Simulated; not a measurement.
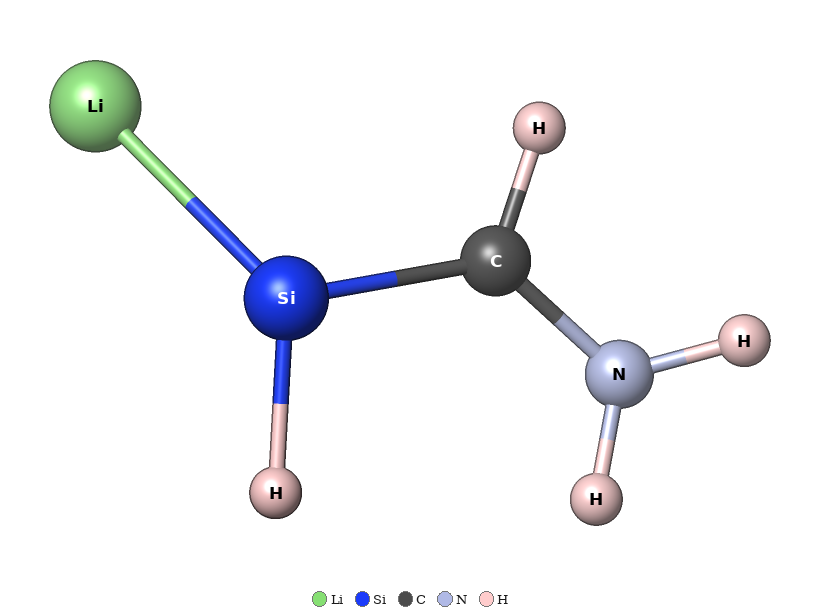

The geometry was computed by an optimisation with PBE-D4/def2-SVP. No frequency run is at hand to confirm it as a minimum. Level of theory: RKS PBE-D4/def2-SVP.

Computed properties:

The species is CH₄LiNSi.
- dipole moment: 4.45 D
- dispersion correction: −15.0 kJ/mol

Run time: the run behind this (8 atoms in its input) took 37 s of wall time on 2 threads of Arm Neoverse V1. The host was shared, and the program was a development build.
